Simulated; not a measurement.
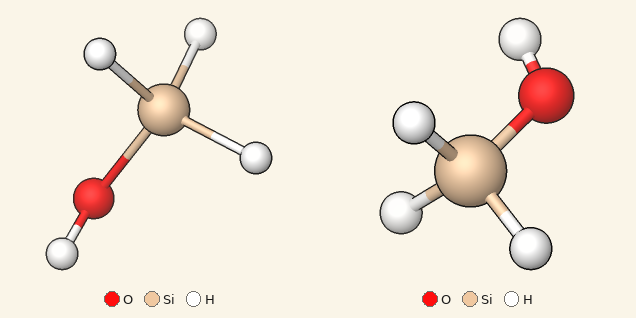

Two views of one molecule.

The geometry was computed by an optimisation with PBE0-D4/def2-TZVP.

What is the molecular formula?

Answer. H₄OSi, 6 atoms: 4 hydrogen, 1 oxygen and 1 silicon.

Count the bonded pairs by element.

Answer. 3 Si–H, 1 O–Si, 1 O–H. Sticks follow a distance rule.

Give the symmetry (Schoenflies symbol).

Answer. Cs.

How many sets of symmetry-equivalent atoms are there?

Answer. 5: 1 O, 1 Si, 1 H, 2 H, 1 H.

The PBE0-D4/def2-TZVP relaxation behind this (6 atoms in its input) took 6.5 s of wall time on 4 threads of AMD EPYC 7R13. The host was shared with other jobs. The program was a development build.
